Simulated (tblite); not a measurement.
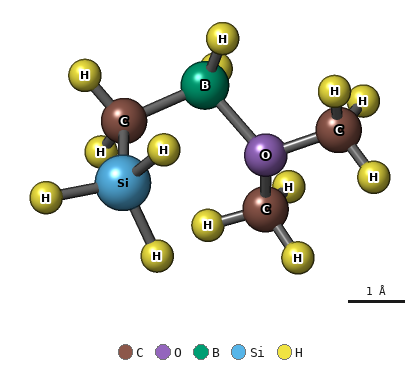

The structure as given in the input (ball-and-stick view, seen at a tilt).

**Run report: C3H13BOSi, molecular dynamics (part 1 of 3)**

C3H13BOSi, computed with GFN2-xTB Langevin dynamics, gas phase (tblite 0.8.0).

### Input file
```
{"job": {"kind": "md", "xc": "GFN2-xTB", "basis": "xTB", "temperature": 200, "steps": 2000, "every": 50}, "charge": 0, "multiplicity": 1}
C     -1.373459     0.842373     1.452230
O     -0.678164     0.362683     0.319077
C     -1.495010     0.355121    -0.834562
B      0.064915    -1.137193     0.567702
C      1.252537    -1.184846    -0.529821
Si     2.155496     0.462387    -0.746182
H     -2.204720     0.181806     1.719663
H     -0.665129     0.876479     2.276467
H     -1.754459     1.848299     1.253203
H     -1.818950     1.374613    -1.063437
H     -0.893523    -0.029304    -1.653324
H     -2.371240    -0.287015    -0.696822
H      0.466556    -1.058238     1.682768
H     -0.810127    -1.936720     0.429920
H      0.906180    -1.534669    -1.507042
H      1.982625    -1.929877    -0.208211
H      2.457334     1.103918     0.537619
H      1.351055     1.420240    -1.530084
H      3.418279     0.279195    -1.476626
```

The first line tells a small driver script what to run in tblite; the rest is the geometry in Å.

Run on 1 CPU thread, shared host.

Launched with:
```bash
OMP_NUM_THREADS=1 python <driver script> task.json out
```

### Output
```
t/fs     T/K      E/eV
    0.0   162.5   -545.80414
   25.0   129.9   -545.44994
   50.0   130.4   -545.26857
   75.0   174.1   -545.42003
  100.0   170.2   -545.32217
  125.0   281.1   -545.33399
  150.0   193.1   -545.21222
  175.0   223.9   -545.27216
  200.0   269.7   -545.40999
  225.0   186.5   -545.09230
  250.0   226.0   -545.14812
  275.0   275.6   -545.28709
  300.0   259.0   -545.19874
  325.0   223.2   -545.10654
  350.0   218.3   -545.17587
  375.0   228.5   -545.08328
  400.0   287.1   -545.20281
  425.0   193.5   -545.09620
  450.0   281.1   -545.11324
  475.0   287.5   -545.21235
  500.0   252.4   -545.22434
  525.0   204.8   -545.17851
  550.0   246.4   -545.19470
  575.0   250.6   -545.05868
  600.0   266.4   -545.04862
  625.0   323.2   -545.36660
  650.0   177.3   -545.00941
  675.0   181.5   -545.14474
  700.0   225.7   -545.24841
  725.0   236.5   -545.29536
  750.0   215.6   -545.29121
  775.0   220.6   -545.36093
  800.0   201.0   -545.42753
  825.0   157.8   -545.40388
  850.0   183.3   -545.37895
  875.0   199.9   -545.26350
  900.0   250.0   -545.36622
  925.0   256.8   -545.21558
  950.0   300.6   -545.34434
  975.0   200.7   -545.12455
 1000.0   248.6   -545.19008
```

### Trajectory as extended XYZ (Å, eV, eV/Å), 41 frames, from step=0 to step=40
```
19
Properties=species:S:1:pos:R:3:forces:R:3 step=0 time_fs=0.0 energy=-545.80414 temperature=162.5
C    -1.3735    0.8424    1.4522    0.0009   0.0000  -0.0001
O    -0.6782    0.3627    0.3191   -0.0058   0.0033   0.0018
C    -1.4950    0.3551   -0.8346   -0.0010   0.0012   0.0031
B     0.0649   -1.1372    0.5677   -0.0036   0.0008   0.0062
C     1.2525   -1.1848   -0.5298    0.0038  -0.0063  -0.0029
Si    2.1555    0.4624   -0.7462   -0.0053   0.0046  -0.0061
H    -2.2047    0.1818    1.7197    0.0048   0.0000  -0.0012
H    -0.6651    0.8765    2.2765    0.0001  -0.0045  -0.0002
H    -1.7545    1.8483    1.2532   -0.0016  -0.0031  -0.0045
H    -1.8190    1.3746   -1.0634   -0.0017  -0.0046  -0.0015
H    -0.8935   -0.0293   -1.6533    0.0007   0.0015  -0.0016
H    -2.3712   -0.2870   -0.6968    0.0025   0.0049   0.0005
H     0.4666   -1.0582    1.6828    0.0043   0.0019  -0.0028
H    -0.8101   -1.9367    0.4299   -0.0012   0.0023  -0.0033
H     0.9062   -1.5347   -1.5070   -0.0041   0.0059   0.0014
H     1.9826   -1.9299   -0.2082    0.0056  -0.0015   0.0042
H     2.4573    1.1039    0.5376    0.0040  -0.0007   0.0047
H     1.3511    1.4202   -1.5301    0.0037  -0.0045  -0.0003
H     3.4183    0.2792   -1.4766   -0.0063  -0.0012   0.0028
19
Properties=species:S:1:pos:R:3:forces:R:3 step=1 time_fs=25.0 energy=-545.44994 temperature=129.9
C    -1.3719    0.8241    1.4472   -0.4113  -0.6325   0.4942
O    -0.7223    0.3289    0.3025   -0.0873   0.0104   0.1350
C    -1.5162    0.4593   -0.8472   -0.0720  -0.6250  -0.5855
B     0.1150   -1.1224    0.6156    0.1227  -0.0393   0.4348
C     1.2182   -1.1878   -0.5427   -0.0057   1.0521   0.4515
Si    2.1758    0.4332   -0.7342    0.3639   0.0645  -0.8130
H    -2.2880    0.1904    1.7367    0.9005   1.0843  -0.5929
H    -0.6267    0.6282    2.2137   -0.1479   0.4584   0.3944
H    -1.5737    1.9084    1.3093   -0.1885  -0.7047   0.2662
H    -1.6902    1.5122   -1.0546    0.0991   0.1976  -0.1061
H    -0.9931   -0.0237   -1.6785    0.0733   0.2711   0.1308
H    -2.4938   -0.0348   -0.7831    0.0197  -0.0655   0.3478
H     0.6171   -0.9989    1.7189   -0.2048   0.2543  -0.4873
H    -0.6874   -1.9808    0.6538   -0.3905  -0.1834  -0.2442
H     0.8440   -1.4019   -1.5130   -0.6691  -0.2790  -0.9296
H     1.8523   -2.0036   -0.3328    0.9665  -0.8532   0.4039
H     2.4616    1.2257    0.4586   -0.1550  -0.0038   0.0856
H     1.3919    1.1947   -1.7520    0.0710   0.1337   0.3365
H     3.4881    0.2969   -1.4422   -0.2844  -0.1399   0.2780
19
Properties=species:S:1:pos:R:3:forces:R:3 step=2 time_fs=50.0 energy=-545.26857 temperature=130.4
C    -1.3857    0.8649    1.5387   -0.5956  -1.0516  -0.8352
O    -0.7325    0.2960    0.3736   -1.0505   0.8071  -0.3429
C    -1.4494    0.4893   -0.8713    0.5276  -0.5370   0.4480
B     0.1250   -1.1314    0.6048   -0.4370   0.0335   0.9238
C     1.1628   -1.2197   -0.6057    0.1979   1.6146  -0.8974
Si    2.1662    0.4241   -0.7889   -0.2147   0.0837   0.9654
H    -2.4142    0.3476    1.7516    1.5536   1.1128  -0.5210
H    -0.7010    0.5688    2.3249   -0.1148   0.3073   0.3111
H    -1.4251    1.9682    1.3982   -0.3158  -0.7938   0.2367
H    -1.5584    1.5425   -1.0802    0.1342   0.4560   0.0587
H    -0.8508    0.0225   -1.6557    0.0420   0.1054   0.1957
H    -2.4452    0.0463   -0.9221   -0.0325  -0.2350   0.4888
H     0.6100   -0.8993    1.7426   -0.1327  -0.3005  -1.1676
H    -0.7109   -1.9765    0.6704   -0.0462  -0.0969  -0.0955
H     0.8218   -1.5236   -1.6253   -0.0994  -0.0095   0.8515
H     1.9326   -1.8894   -0.3261    0.6127  -1.0462   0.2145
H     2.2379    1.1111    0.5562    0.0816  -0.3210  -0.5245
H     1.6261    1.5137   -1.6233   -0.0638  -0.2385  -0.1985
H     3.5376    0.0896   -1.1955   -0.0467   0.1096  -0.1118
19
Properties=species:S:1:pos:R:3:forces:R:3 step=3 time_fs=75.0 energy=-545.42003 temperature=174.1
C    -1.3815    0.8110    1.5252    1.1590  -0.1454   0.8886
O    -0.6414    0.3437    0.4395   -0.4935  -0.0732  -1.6609
C    -1.3960    0.5128   -0.7685    0.8066   0.0777  -0.3096
B     0.0425   -1.1659    0.5204   -0.7759  -0.2248   1.1086
C     1.1759   -1.1960   -0.6113    0.2356  -0.0990  -0.8226
Si    2.1429    0.4291   -0.8138    0.0192  -0.4263   0.4624
H    -2.3105    0.2521    1.6552   -0.1394   0.2639  -0.0042
H    -0.7056    0.5870    2.3970   -0.8197   0.5673  -0.4838
H    -1.4947    1.8859    1.3213   -0.4043  -0.2011   0.6697
H    -1.6039    1.5600   -0.9822    0.2169   0.3166   0.2388
H    -0.7683    0.1257   -1.5717   -0.1965  -0.0326   0.0685
H    -2.3518    0.0154   -0.7775   -0.2958  -0.5494   0.3026
H     0.3640   -1.1621    1.7005    0.4403  -0.0325  -0.6571
H    -0.8837   -1.9357    0.4285    0.1597   0.0963  -0.3360
H     0.7544   -1.4108   -1.6623    0.6733  -0.2702   1.4673
H     1.9119   -1.9669   -0.3148   -0.4944   0.0894  -0.5476
H     2.1932    1.1383    0.4730    0.1478   0.0659  -0.1274
H     1.3374    1.1911   -1.7467   -0.0314   0.5107  -0.3437
H     3.5018    0.2303   -1.3597   -0.2075   0.0665   0.0862
19
Properties=species:S:1:pos:R:3:forces:R:3 step=4 time_fs=100.0 energy=-545.32217 temperature=170.2
C    -1.3513    0.7639    1.5491    1.6320   0.9083   0.3826
O    -0.5830    0.3760    0.4722   -0.2948   0.0895  -2.7792
C    -1.3967    0.5306   -0.7042    0.5071   0.9356  -0.5105
B    -0.0251   -1.1854    0.4417    0.0524  -0.0766   0.3589
C     1.2094   -1.1963   -0.5996   -0.0151  -0.2832  -0.6233
Si    2.1047    0.4272   -0.8367    0.4814   0.9248  -0.8994
H    -2.1683    0.1400    1.6019   -2.2592  -1.0847   0.4372
H    -0.7105    0.5882    2.3811    0.3300   0.0599   1.0993
H    -1.5788    1.8204    1.4616   -0.3106   0.2239   0.1041
H    -1.7528    1.5837   -0.8192    0.6070  -0.4639   0.0815
H    -0.8313    0.2143   -1.5887   -0.0304   0.2743   0.3561
H    -2.2897   -0.0597   -0.6648   -0.5073  -0.6452   0.2567
H     0.2449   -1.3160    1.5689    0.5281  -0.1805   0.5663
H    -0.9473   -1.8806    0.1795   -0.2101  -0.0604  -0.2717
H     0.8224   -1.4424   -1.6286    0.5873  -0.3590   0.8457
H     2.0052   -1.9116   -0.2874   -0.8173   0.1250  -0.4441
H     2.3141    1.2240    0.3448   -0.1588   0.2864   0.5416
H     1.4612    1.3308   -1.8849    0.1253  -0.4226   0.5230
H     3.4995    0.3225   -1.3422   -0.2467  -0.2514  -0.0249
19
Properties=species:S:1:pos:R:3:forces:R:3 step=5 time_fs=125.0 energy=-545.33399 temperature=281.1
C    -1.2560    0.7348    1.6554    1.2970  -0.1825  -1.3232
O    -0.6555    0.3369    0.4175    0.0704   0.7313  -1.4170
C    -1.4175    0.6139   -0.7627   -1.1436  -0.0362   0.0239
B     0.0020   -1.2485    0.4019   -0.3485   0.4212  -0.6961
C     1.2385   -1.2190   -0.6378   -0.0821   0.2574   0.6005
Si    2.0771    0.4563   -0.8140    0.0141   0.3466   1.1710
H    -2.0659    0.0517    1.8451   -0.5955   0.2317   0.4353
H    -0.3979    0.5404    2.2873   -0.2865   0.1795   0.8158
H    -1.4577    1.8096    1.5742   -0.4147  -0.3525   0.3195
H    -1.8476    1.6568   -0.7933    0.9030  -0.6892   0.1902
H    -0.8130    0.4048   -1.6680   -0.2766   0.2105   0.8034
H    -2.3283   -0.0336   -0.7882    0.5498   0.0748  -0.0225
H     0.3586   -1.3229    1.4746    0.4152  -0.2511   1.4094
H    -0.9724   -1.8797    0.1662    0.0515  -0.3106  -0.2339
H     0.9306   -1.6357   -1.5664   -0.0768  -0.1970  -1.0065
H     2.0520   -1.8536   -0.2828   -0.1460  -0.2461   0.1187
H     2.2942    1.1141    0.5314    0.0863  -0.4438  -0.3972
H     1.3851    1.5521   -1.4440   -0.4329   0.2828  -0.5733
H     3.3495    0.2912   -1.4756    0.4158  -0.0265  -0.2179
19
Properties=species:S:1:pos:R:3:forces:R:3 step=6 time_fs=150.0 energy=-545.21222 temperature=193.1
C    -1.1326    0.6993    1.6421    0.4603  -0.9912  -1.0895
O    -0.6052    0.3373    0.3521    0.4733   0.3136   0.0897
C    -1.4681    0.6502   -0.7224   -1.0246  -1.4724   0.5309
B     0.0161   -1.2845    0.3891   -0.1737   0.5284  -0.9620
C     1.1906   -1.2229   -0.7130    0.4910  -0.1076   1.1490
Si    2.0458    0.4949   -0.7439   -0.7289  -1.0690  -1.7652
H    -1.9070   -0.0982    1.8003    0.2166   1.2314   0.6155
H    -0.2606    0.5654    2.3167   -0.8547   0.2333  -0.1687
H    -1.4367    1.7513    1.5312   -0.3167  -0.4842   0.6261
H    -1.7531    1.6833   -0.7151    0.1064   0.7228  -0.0166
H    -0.9747    0.3717   -1.6456    0.0282  -0.0031   0.0062
H    -2.4216    0.0553   -0.6178    0.6527   0.3132  -0.2052
H     0.4274   -1.3640    1.4672   -0.0210  -0.1966   0.6569
H    -0.8950   -1.9528    0.0363   -0.2066  -0.0982   0.3483
H     0.8327   -1.6416   -1.6140   -0.3553   0.3374  -1.4806
H     1.8558   -2.0287   -0.4051    0.6515   0.2155   0.2202
H     2.5037    0.7800    0.5716    0.2232   0.4170   0.7360
H     0.9856    1.3675   -1.3559    0.6347   0.1325   0.3210
H     3.1740    0.5523   -1.7296   -0.2563  -0.0229   0.3880
19
Properties=species:S:1:pos:R:3:forces:R:3 step=7 time_fs=175.0 energy=-545.27216 temperature=223.9
C    -1.1205    0.6643    1.6213   -0.1015  -0.6314  -1.1824
O    -0.5414    0.3107    0.3475    0.9698   0.1563   1.9005
C    -1.4664    0.6351   -0.6097   -0.2516  -1.0414  -0.6834
B     0.0145   -1.2929    0.3000    0.2818   0.2502  -0.4858
C     1.2136   -1.1914   -0.8364   -1.5414  -0.9329  -0.1225
Si    1.9886    0.5031   -0.7028    1.4975  -0.0143   0.5149
H    -1.9305   -0.0895    1.7447    0.1439   0.7806   0.5019
H    -0.3707    0.5447    2.3890    0.0453   0.1925   0.1193
H    -1.4694    1.6965    1.4497   -0.0572  -0.3698   0.8548
H    -1.5775    1.6907   -0.6684   -0.0562   0.9769  -0.4214
H    -1.1098    0.1589   -1.4995    0.1160   0.2005  -0.9058
H    -2.4165    0.1800   -0.3705   -0.7082  -0.1578   0.0187
H     0.4938   -1.4666    1.3697   -0.2431  -0.0653   0.0816
H    -1.0155   -1.8560    0.0535    0.3412  -0.2646   0.0202
H     0.8224   -1.4217   -1.8515    0.0602   0.5759   0.2895
H     1.8882   -2.0356   -0.7051    0.4107   0.3219   0.3402
H     2.5157    0.9571    0.6408   -0.2600  -0.4965  -0.3566
H     1.3062    1.7092   -1.0640   -0.7227   0.4969  -0.4424
H     3.1701    0.4881   -1.5800    0.0757   0.0224  -0.0413
19
Properties=species:S:1:pos:R:3:forces:R:3 step=8 time_fs=200.0 energy=-545.40999 temperature=269.7
C    -1.0854    0.6251    1.7334   -0.0921  -0.5607  -2.2200
O    -0.5948    0.2928    0.3861    0.6295  -0.8546   1.4581
C    -1.4631    0.6019   -0.6590    0.4871   0.6409  -0.3672
B    -0.0230   -1.3905    0.1903    0.1892   0.6886  -0.0195
C     1.1693   -1.0954   -0.8859   -0.0008  -1.7263  -0.9700
Si    2.0248    0.5462   -0.6850    0.3121   0.7661   0.4879
H    -1.8695   -0.0671    2.0133   -0.2489  -0.1309   0.0998
H    -0.2529    0.5221    2.3871    0.5401   0.1027   0.4051
H    -1.4640    1.6265    1.6356   -0.1314   0.5324   0.4338
H    -1.5530    1.7149   -0.6193   -0.4079  -0.6964  -0.5789
H    -0.9957    0.2282   -1.5994   -0.1919   0.5964   0.6743
H    -2.3895    0.0651   -0.5501   -0.7273   0.0964   0.0718
H     0.4096   -1.6383    1.2920   -0.3640  -0.0131  -0.5109
H    -1.0231   -1.9491   -0.1803    0.4460   0.0241   0.2138
H     0.9387   -1.3308   -1.9756   -0.1668   0.5859   1.0588
H     1.9357   -1.8677   -0.7095   -0.0182   0.1234   0.1910
H     2.3224    0.7649    0.7848   -0.1782   0.0279  -0.6964
H     1.1864    1.6174   -1.2703    0.0673   0.0332   0.1826
H     3.3143    0.7322   -1.3930   -0.1440  -0.2362   0.0859
19
Properties=species:S:1:pos:R:3:forces:R:3 step=9 time_fs=225.0 energy=-545.09230 temperature=186.5
C    -1.0664    0.5874    1.7471   -0.3217   0.4031  -1.0438
O    -0.6570    0.2398    0.4184    1.1679  -0.9224   0.3562
C    -1.4759    0.5853   -0.6627   -0.5432   0.2236   0.1125
B    -0.0546   -1.3052    0.1304   -0.3969  -0.9185   1.2965
C     1.1701   -1.1408   -0.8577   -0.0344   1.2509  -1.4577
Si    2.0767    0.5972   -0.6813   -0.2683  -1.9802  -1.5841
H    -1.8928   -0.0034    2.1824    0.3898  -0.1039  -0.4093
H    -0.1565    0.4918    2.3489   -0.4190   0.2108  -0.0335
H    -1.4332    1.6188    1.6058    0.2612  -0.0511   0.7404
H    -1.6027    1.7099   -0.5775   -0.4341  -1.1810  -0.5541
H    -0.9408    0.2778   -1.5916   -0.3458   0.5252   0.7459
H    -2.4001   -0.0523   -0.6012    0.2869   1.0463  -0.2155
H     0.1891   -1.7748    1.2694   -0.0327   0.5706  -0.9616
H    -0.9624   -1.8827   -0.3759   -0.2549  -0.1312   0.1471
H     0.8410   -1.2323   -1.9440    0.0033   0.5746   0.8981
H     1.8088   -1.9988   -0.8526    0.8097  -0.2313   0.6846
H     2.3645    1.0186    0.6427    0.2559   0.2270   0.9227
H     1.2090    1.6569   -1.2706    0.3485  -0.1564  -0.0130
H     3.3319    0.2572   -1.4653   -0.4723   0.6439   0.3686
19
Properties=species:S:1:pos:R:3:forces:R:3 step=10 time_fs=250.0 energy=-545.14812 temperature=226.0
C    -1.1058    0.5422    1.6029   -0.3897   0.4873   1.9416
O    -0.6487    0.2384    0.3550    0.0154  -0.1918  -0.7061
C    -1.6217    0.6301   -0.5975   -0.1303  -1.1053   0.4762
B    -0.0842   -1.3320    0.2347    1.6911   0.6630   1.0374
C     1.1790   -1.0320   -0.7451   -0.1553  -0.5523  -0.8881
Si    2.1564    0.5501   -0.7298   -1.4618   0.9017   1.6508
H    -1.9769   -0.0786    1.9299    0.5288   0.1052  -0.1873
H    -0.2349    0.3482    2.2673   -0.8060   0.4424  -0.0555
H    -1.4771    1.6011    1.6190    0.5948  -0.5588   0.3075
H    -1.7100    1.7272   -0.5028   -0.4936  -0.5374  -0.2791
H    -1.2040    0.3363   -1.5547   -0.2899   0.1048  -0.2193
H    -2.5371    0.0002   -0.3282    0.5669   1.2273  -0.7843
H     0.3091   -1.6547    1.3951   -0.4583   0.4348  -1.0959
H    -0.8891   -2.0414   -0.1653   -0.8410  -0.3805  -0.3861
H     0.9792   -1.2191   -1.8077   -0.5031   0.0237  -0.0829
H     1.9200   -1.7719   -0.5678    0.7512  -0.9996   0.4697
H     2.3537    0.9730    0.6865   -0.0287  -0.0138  -0.2727
H     1.4550    1.6345   -1.4114   -0.3064   0.2260  -0.0925
H     3.4117    0.5905   -1.3243    1.7160  -0.2768  -0.8334
19
Properties=species:S:1:pos:R:3:forces:R:3 step=11 time_fs=275.0 energy=-545.28709 temperature=275.6
C    -1.1735    0.5568    1.6688   -1.8407   0.2166   0.5384
O    -0.7524    0.3388    0.3573    0.3707  -0.0955  -0.2531
C    -1.7684    0.5841   -0.6292    0.5369  -1.5113   1.3626
B     0.0484   -1.2594    0.2816    1.0235  -0.4668  -0.2646
C     1.3371   -1.1875   -0.7620   -0.2782   1.8744   0.8317
Si    2.1952    0.5593   -0.7509    0.2636  -0.4848  -0.3793
H    -2.0759   -0.0913    1.9309    0.9704   0.3899  -0.2492
H    -0.3390    0.2769    2.2840    0.1151   0.1684   0.4280
H    -1.5373    1.6094    1.8685    0.6696  -0.7355  -0.4069
H    -1.9485    1.6232   -0.6210   -0.4209   1.2132  -0.2171
H    -1.3180    0.2419   -1.5384   -0.1366  -0.1077  -0.5913
H    -2.6763    0.0101   -0.3456    0.3270   0.2540  -0.4229
H     0.4096   -1.5102    1.3854   -0.0257   0.3115   0.0569
H    -0.8462   -1.9501   -0.0189   -0.3348  -0.1836  -0.3543
H     1.0241   -1.3264   -1.7675   -0.4268  -0.2057  -0.9849
H     2.1579   -1.8773   -0.6368   -0.1715  -0.4573   0.5687
H     2.3949    1.1616    0.6118   -0.0355  -0.2633  -0.5834
H     1.4316    1.5293   -1.6013    0.1818  -0.2060   0.3244
H     3.5378    0.3437   -1.4897   -0.7879   0.2895   0.5964
19
Properties=species:S:1:pos:R:3:forces:R:3 step=12 time_fs=300.0 energy=-545.19874 temperature=259.0
C    -1.2852    0.6237    1.7166   -0.5050  -0.0853  -1.5927
O    -0.7696    0.3820    0.3576   -0.6431  -0.0335   1.5224
C    -1.8127    0.4258   -0.6040    1.9645   1.5481   0.3305
B     0.1550   -1.1987    0.2344   -1.4159  -0.6367   0.3048
C     1.3725   -1.1401   -0.7025    1.9355   0.3982   0.0162
Si    2.2205    0.5332   -0.8054    0.2652   0.1166   0.2458
H    -2.0927   -0.0784    1.9550    0.4402  -0.3737   0.0380
H    -0.4567    0.5693    2.3856    0.3607  -0.1512   0.3364
H    -1.7804    1.5976    1.7835    0.3984   0.2521  -0.2923
H    -2.1579    1.4445   -0.6907   -0.1242   0.6876  -0.1264
H    -1.2972    0.1447   -1.4852   -0.0032  -0.4259  -1.0911
H    -2.6307   -0.1503   -0.3586   -1.5740  -1.6869   0.4449
H     0.4661   -1.2931    1.3245    0.2687  -0.0257   1.3194
H    -0.6543   -2.0177   -0.0738   -0.3355   0.2812  -0.0316
H     1.1949   -1.4468   -1.7166    0.0083  -0.5032  -0.4128
H     2.1686   -1.7780   -0.2349   -0.7425   0.0619  -0.6525
H     2.3529    1.2167    0.4728   -0.0719   0.1126   0.2903
H     1.3409    1.3363   -1.6240   -0.0579   0.4621  -0.4185
H     3.6213    0.4314   -1.2536   -0.1683   0.0016  -0.2309
```

Timing: the tblite run behind this (19 atoms in its input) needed 48 s (wall time) on one thread (processor not recorded).
